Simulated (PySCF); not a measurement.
# C2H10OSi2: one change and its effect

System: C2H10OSi2.
Method of the first run: GIAO PBE0/STO-3G NMR shielding, non-relativistic, gas phase (PySCF 2.14.0).

The geometry comes from this level: PBE0-D3(BJ)/def2-SVP. Text and figures count atoms from 1; the logs count them from 0 in places.

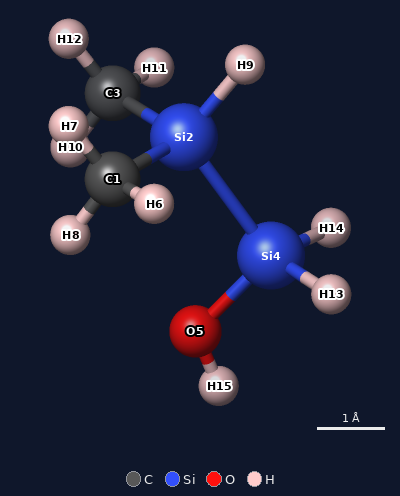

The structure as given in the input (ball-and-stick view, seen at an oblique angle; atoms are numbered from 1 in the order of the input).

### The input, the first run
```
{"job": {"kind": "nmr", "xc": "PBE0", "basis": "STO-3G", "pop": true}, "charge": 0, "multiplicity": 1}
C      1.552117    -1.038505    -0.984338
Si     0.387948     0.414162    -0.689314
C      1.091717     1.594463     0.600639
Si    -1.662005    -0.406893     0.083066
O     -1.268057    -1.201107     1.510753
H      1.150865    -1.719149    -1.750750
H      2.543273    -0.692809    -1.317525
H      1.678894    -1.611125    -0.052418
H      0.156822     1.149911    -1.977326
H      1.209588     1.070506     1.561908
H      0.421392     2.452847     0.760358
H      2.076020     1.980388     0.292241
H     -2.310716    -1.348778    -0.892381
H     -2.661647     0.686783     0.336233
H     -1.994056    -1.613917     1.987465
```

The first line tells a small driver script what to run in PySCF; the rest is the geometry in Å.

Hardware: 1 CPU thread, shared host.

### Output (the first run)
```
coarse grid: 12712 points
cycle   1  E = -727.2961381528  dE = -1.704e-01  |g| = 5.871e-01  |ddm| = 4.275e+00
cycle   2  E = -727.2621512028  dE =  3.399e-02  |g| = 7.099e-01  |ddm| = 1.844e+00
cycle   3  E = -727.4185439466  dE = -1.564e-01  |g| = 3.859e-02  |ddm| = 1.055e+00
cycle   4  E = -727.4189910766  dE = -4.471e-04  |g| = 2.016e-02  |ddm| = 8.985e-02
cycle   5  E = -727.4191207905  dE = -1.297e-04  |g| = 1.762e-03  |ddm| = 2.966e-02
cycle   6  E = -727.4191221730  dE = -1.383e-06  |g| = 1.871e-04  |ddm| = 3.913e-03
final grid: 111200 points
cycle   7  E = -727.3741145639  dE = -5.682e-06  |g| = 3.913e-03  |ddm| = 1.374e-02
cycle   8  E = -727.3741154990  dE = -9.351e-07  |g| = 3.548e-03  |ddm| = 1.023e-02
cycle   9  E = -727.3741195043  dE = -4.005e-06  |g| = 6.284e-05  |ddm| = 4.878e-03
cycle  10  E = -727.3741195054  dE = -1.176e-09  |g| = 2.638e-05  |ddm| = 1.299e-04
cycle  11  E = -727.3741195057  dE = -2.453e-10  |g| = 5.933e-06  |ddm| = 5.180e-05
converged SCF energy = -727.3741195057

GIAO shielding tensors (ppm)
atom      isotropic    diamagn.    paramagn.     s11        s22        s33       span
  0 C      235.081     246.612     -11.531    229.149    236.830    239.265     10.116
  1 Si     553.848     871.613    -317.765    519.416    553.489    588.641     69.226
  2 C      235.073     246.798     -11.725    229.140    236.822    239.256     10.116
  3 Si     541.459     870.099    -328.640    476.261    514.644    633.472    157.212
  4 O      421.743     382.292      39.452    292.830    436.631    535.769    242.939
  5 H       32.473      30.630       1.842     26.871     29.476     41.071     14.200
  6 H       32.461      29.857       2.604     26.572     29.138     41.673     15.101
  7 H       32.265      31.594       0.672     26.506     30.294     39.996     13.490
  8 H       30.759      32.150      -1.391     27.339     27.345     37.593     10.254
  9 H       32.266      31.734       0.532     26.510     30.295     39.994     13.485
 10 H       32.473      30.865       1.607     26.869     29.479     41.070     14.202
 11 H       32.461      29.978       2.483     26.572     29.137     41.674     15.102
 12 H       30.422      31.828      -1.405     26.688     27.845     36.734     10.047
 13 H       30.422      31.951      -1.530     26.684     27.851     36.730     10.046
 14 H       36.921      31.604       5.317     28.394     32.105     50.264     21.870
```

The second run used a changed input.

### The two runs side by side

```csv
quantity,the first run,the second run
outcome,converged,converged
total energy (hartree),−727.374120,−736.152827
HOMO (eV),−3.95,−7.56
LUMO (eV),6.51,−0.20
dipole moment (D),0.74,0.59
shielding of C1 (ppm),235.1,192.5
shielding of Si2 (ppm),553.8,375.4
shielding of C3 (ppm),235.1,192.5
shielding of Si4 (ppm),541.5,351.0
shielding of O5 (ppm),421.7,330.9
shielding of H13 (ppm),30.4,25.8
shielding of H15 (ppm),36.9,31.6
SCF iterations,11,13
basis functions,43,227
wall time (shared host),3.2 s,23 s
```

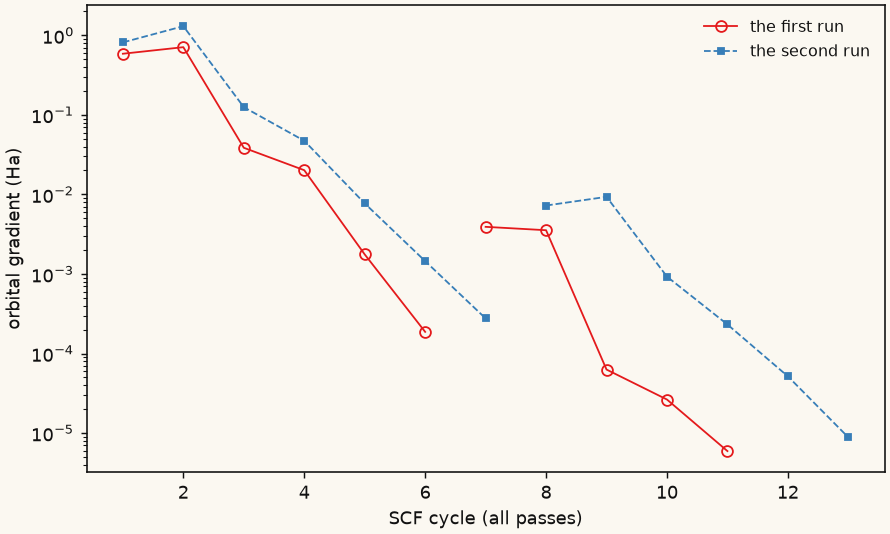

Convergence of the two runs: orbital gradient against the SCF cycle. A break in a curve parts two SCF passes (coarse and final grid). The first run takes 11 cycles in all, and the second run takes 13.

Which change of the input explains these differences?

The change (lines with − go, lines with + come):
```diff
-"basis": "STO-3G"
+"basis": "def2-TZVP"
```

The total energy of the second run is 5508.7 kcal/mol lower, which measures the change of settings and not a stability. The HOMO goes from −3.95 to −7.56 eV. The LUMO goes from 6.51 to −0.20 eV. The dipole moment goes from 0.74 to 0.59 D. Of all shieldings, the largest change is that of Si4, by −190.5 ppm. The SCF takes 13 iterations against 11. The basis functions go from 43 to 227.

### Output (the second run)
```
coarse grid: 12712 points
cycle   1  E = -736.0306267851  dE =  5.953e-02  |g| = 8.151e-01  |ddm| = 2.646e+00
cycle   2  E = -735.8239385794  dE =  2.067e-01  |g| = 1.303e+00  |ddm| = 1.410e+00
cycle   3  E = -736.1568633358  dE = -3.329e-01  |g| = 1.251e-01  |ddm| = 1.026e+00
cycle   4  E = -736.1597564559  dE = -2.893e-03  |g| = 4.724e-02  |ddm| = 1.013e-01
cycle   5  E = -736.1602669006  dE = -5.104e-04  |g| = 7.715e-03  |ddm| = 3.361e-02
cycle   6  E = -736.1602849228  dE = -1.802e-05  |g| = 1.451e-03  |ddm| = 7.456e-03
cycle   7  E = -736.1602854970  dE = -5.742e-07  |g| = 2.762e-04  |ddm| = 1.428e-03
final grid: 111200 points
cycle   8  E = -736.1528153642  dE = -3.909e-05  |g| = 7.252e-03  |ddm| = 3.260e-02
cycle   9  E = -736.1528079928  dE =  7.371e-06  |g| = 9.325e-03  |ddm| = 9.707e-03
cycle  10  E = -736.1528266925  dE = -1.870e-05  |g| = 9.261e-04  |ddm| = 5.768e-03
cycle  11  E = -736.1528268318  dE = -1.393e-07  |g| = 2.317e-04  |ddm| = 6.390e-04
cycle  12  E = -736.1528268433  dE = -1.151e-08  |g| = 5.162e-05  |ddm| = 1.826e-04
cycle  13  E = -736.1528268441  dE = -7.703e-10  |g| = 8.824e-06  |ddm| = 4.833e-05
converged SCF energy = -736.1528268441

GIAO shielding tensors (ppm)
atom      isotropic    diamagn.    paramagn.     s11        s22        s33       span
  0 C      192.532     246.471     -53.939    186.920    190.484    200.192     13.273
  1 Si     375.408     878.814    -503.406    342.507    373.315    410.401     67.894
  2 C      192.512     246.585     -54.074    186.878    190.469    200.189     13.311
  3 Si     350.954     878.466    -527.512    279.525    330.342    442.996    163.471
  4 O      330.888     380.744     -49.856    291.321    340.681    360.662     69.342
  5 H       31.243      29.550       1.694     26.937     28.362     38.432     11.495
  6 H       31.184      29.137       2.048     26.869     28.769     37.915     11.046
  7 H       31.096      30.137       0.959     27.248     29.417     36.623      9.375
  8 H       27.129      30.184      -3.055     24.115     25.479     31.794      7.678
  9 H       31.096      30.238       0.858     27.251     29.417     36.620      9.369
 10 H       31.244      29.696       1.548     26.938     28.364     38.430     11.491
 11 H       31.184      29.217       1.967     26.869     28.769     37.913     11.044
 12 H       25.842      29.494      -3.652     22.862     24.502     30.161      7.299
 13 H       25.842      29.548      -3.705     22.866     24.503     30.158      7.293
 14 H       31.593      28.157       3.436     23.091     26.244     45.443     22.351
```
